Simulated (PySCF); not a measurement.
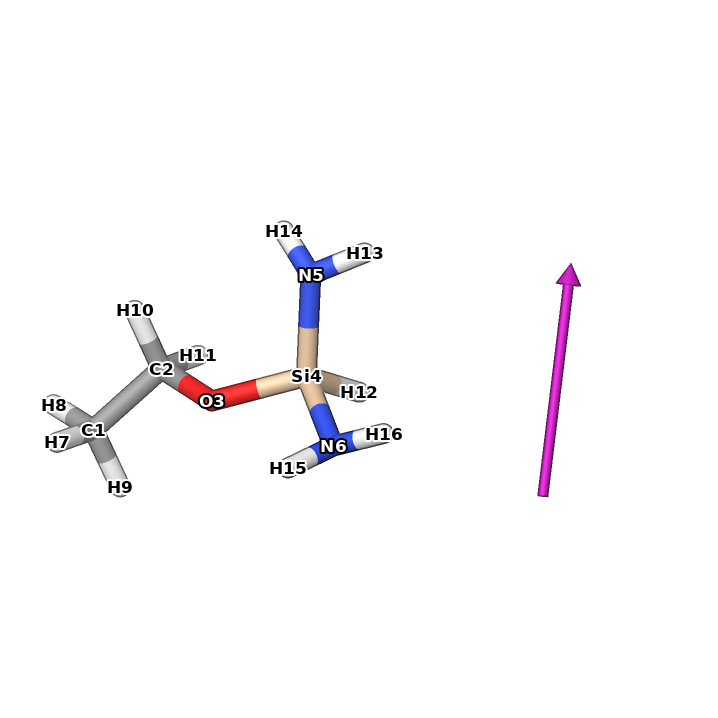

The arrow beside the molecule shows the direction of the dipole moment, from the negative to the positive end (its length means nothing). Computed geometry: GFN2-xTB optimisation. No frequency run is at hand to confirm it as a minimum. Method: PBE0/def2-SVPD, gas phase (PySCF 2.14.0).

**How large is the dipole moment?**

1.70 D; it points from the side of H9 to the side of H14 (the outermost atoms at the two ends).

The geometry is semi-empirical. Around Si such bond lengths and angles can be off by a tenth of an ångström or more and by several degrees, and values that hang on the shape move with them.

Cost: the TDDFT PBE0/def2-SVPD run behind this (16 atoms in its input) needed 35 s of wall time on one thread of Arm Neoverse V1, with a peak memory of 0.83 GiB. The host was shared with other jobs.
